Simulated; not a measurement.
C₂H₄NSi (doublet)

The calculation's input:

```
crystal:
  periodic: [false, false, false]
  atoms:
    - {symbol: C, position_ang: [-0.643027, 0.918637, -0.357917]}
    - {symbol: Si, position_ang: [0.065082, -0.284541, 0.876527]}
    - {symbol: C, position_ang: [1.492298, -1.183551, 0.146478]}
    - {symbol: N, position_ang: [2.438949, -1.698541, -0.269068]}
    - {symbol: H, position_ang: [0.121526, 1.623692, -0.687981]}
    - {symbol: H, position_ang: [-1.464686, 1.480738, 0.089821]}
    - {symbol: H, position_ang: [-1.022669, 0.384143, -1.233230]}
    - {symbol: H, position_ang: [-0.895272, -1.297578, 1.379470]}
basis:
  gaussian: {orbitals: def2-TZVPP}
magnetization: {spin_polarized: true, initial_magnetization: 1}
hamiltonian: {xc: pbe0, dispersion: d4}
output: {orbitals: {seedname: orbitals}}
```

Command:

```sh
dft run in.yaml --threads 2 --pin off --events-out ev --progress --plain --max-ram 20480MiB --backend cpu
```

Geometry: PBE0-D4/def2-TZVP.

Level of theory: UKS PBE0-D4/def2-TZVPP.

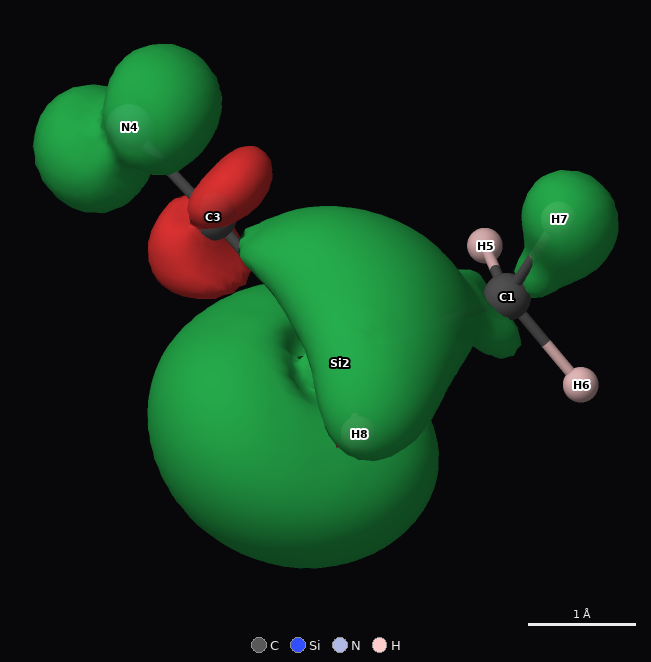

Figure 1. Isosurfaces of the spin density at +0.015 (green) and −0.015 e/Å³ (red), seen at an oblique angle.

**Describe the spin distribution.**

The unpaired spin (1 electron) lies mostly on Si2 (about 0.8) and N4 (about 0.1), in electrons by Hirshfeld's partition.

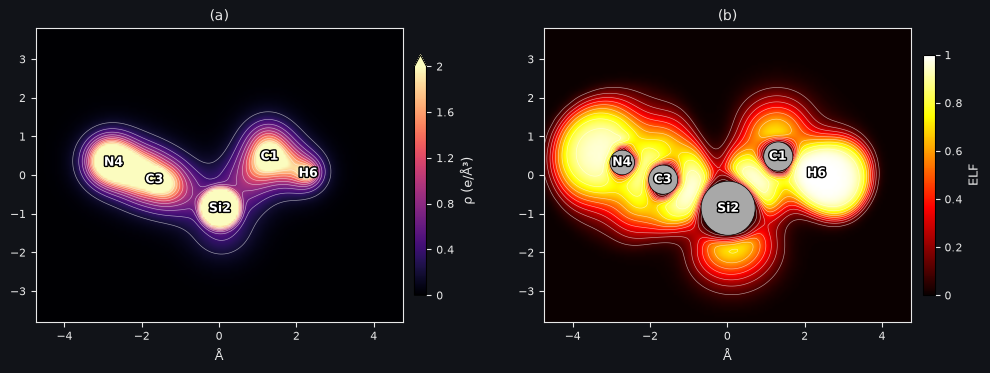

Figure 2. (a) total electron density; (b) electron localisation function on the plane of atoms Si2, C1 and H6. Grey discs cover the atomic cores in the ELF map.

**Describe what can be read from this map.**

- The plane passes through C, Si, N and H nuclei.
- C–N (1.16 Å): the density is about 3.7 e/Å³ at the midpoint; the ELF peaks at about 0.85 between the atoms (a multiple bond).
- C–Si (1.84 Å): the density is about 0.94 e/Å³ at the midpoint; the ELF peaks at about 0.95 between the atoms; a covalent bond.
- C–H (1.09 Å): ρ is about 2 e/Å³ halfway; the ELF climbs to about 1 towards the hydrogen, as it does in any bond to H (a covalent bond by its length).
- The ELF also peaks beside N4, away from the bonds: non-bonding electrons, paired or unpaired.

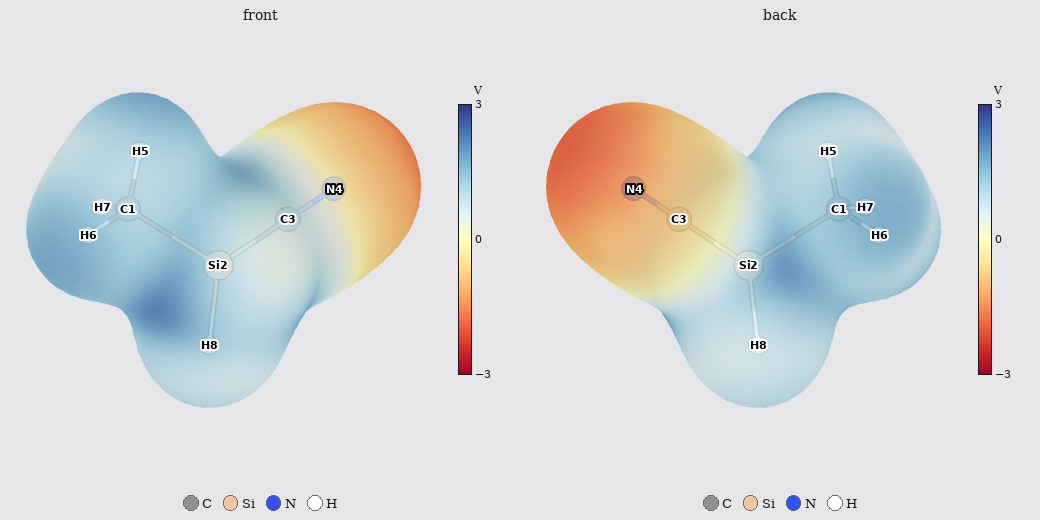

Figure 3. The electrostatic potential painted on the density surface at 0.004 e/bohr³, seen from the front and from behind; the colour scale runs from red (negative) to blue (positive).

**Describe the electrostatic potential map.**

The most negative region (about −2.0 V) lies over N4, the most positive (about +2.2 V) over Si2. N4 is a likely acceptor of a hydrogen bond.

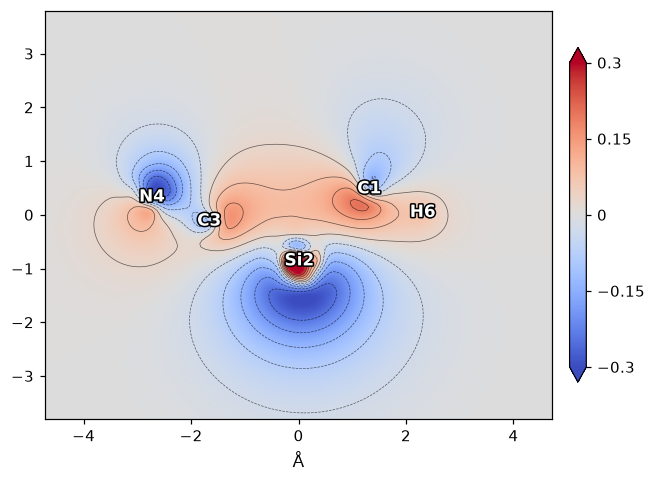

Figure 4. One frontier orbital on the plane of atoms C1, Si2 and C3 (values in Å⁻³ᐟ²; the overall sign is arbitrary).

**Which orbital is it: HOMO (β) or LUMO (β)?**

The LUMO (β), at −3.03 eV. By Hirshfeld shares it lies mainly on Si2 (about 65 %), N4 (about 10 %) and C3 (about 10 %).

Run time: the PBE0-D4/def2-TZVPP single point behind this (8 atoms in its input) took 4.1 s of wall time on 2 threads of AMD EPYC 7R13. The host was shared, so the time is rough. The program was a development build.
